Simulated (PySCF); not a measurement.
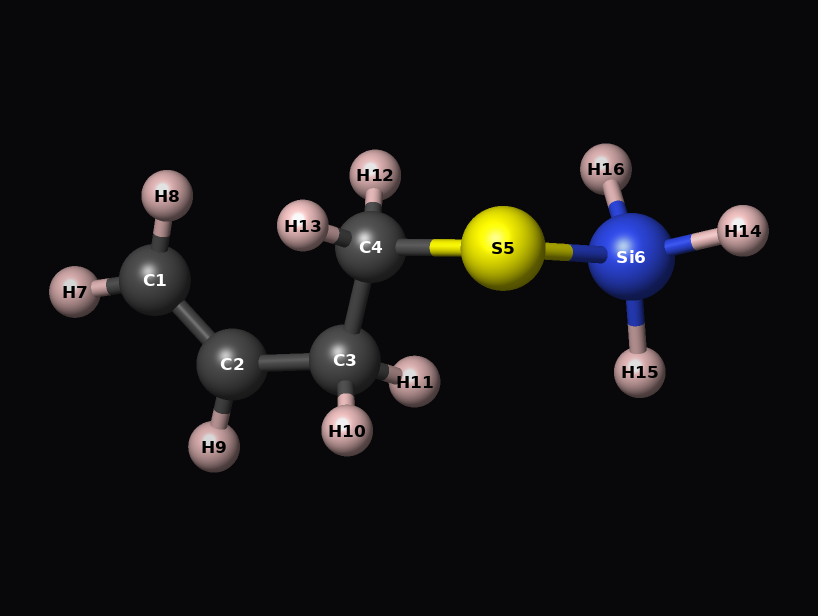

The atoms are numbered. The geometry was computed by an optimisation with PBE0-D3(BJ)/def2-SVP. No frequency run is at hand to confirm it as a minimum.

Which atoms are bonded, and how long are the bonds?

```
   bond  length (Å)   order
  C1–C2       1.334  double
  C1–H7       1.093  single
  C1–H8       1.093  single
  C2–C3       1.498  single
  C2–H9       1.097  single
  C3–C4       1.517  single
 C3–H10       1.104  single
 C3–H11       1.106  single
  C4–S5       1.830  single
 C4–H12       1.101  single
 C4–H13       1.101  single
 S5–Si6       2.141  single
Si6–H14       1.491  single
Si6–H15       1.496  single
Si6–H16       1.496  single
```

Time and hardware: the PBE0-D3(BJ)/def2-SVP geometry optimisation behind this (16 atoms in its input) took 33 s (wall time) on one thread (processor not recorded).
